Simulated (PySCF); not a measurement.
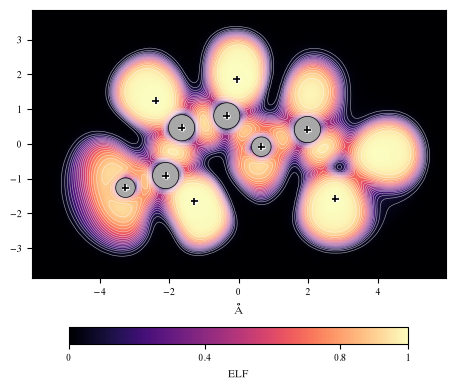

The ELF on a plane through atoms (crosses mark nuclei in the plane; grey discs cover the cores).

All numbers below come from PBE0/def2-SVPD, SCF density, gas phase (PySCF).

Candidates:
A. C$_{6}$H$_{10}$O$_{2}$ (SMILES CC(C)O/C=C\C=O)
B. C$_{6}$H$_{14}$S (SMILES CCS[C@H](C)CC)
C. C$_{2}$H$_{12}$BNPSi (SMILES B[PH2+][SiH2]N(C)C) (charge +1)

Which candidate gave the map?

Answer. Candidate A: C$_{6}$H$_{10}$O$_{2}$ on the plane of atoms O4, C5 and H16, which holds C, O and H. C–O (1.21 Å): the ELF peaks at about 0.85 between the atoms (a short, multiple covalent bond). C–C (1.34 Å): the ELF peaks at about 0.95 between the atoms (a multiple bond).

Time and hardware: 3 timed runs behind this (TDDFT PBE0/def2-SVPD) needed 40 s to 2.4 min of wall time each, on one thread of Intel Xeon 6975P-C (where recorded). Some shared hosts.
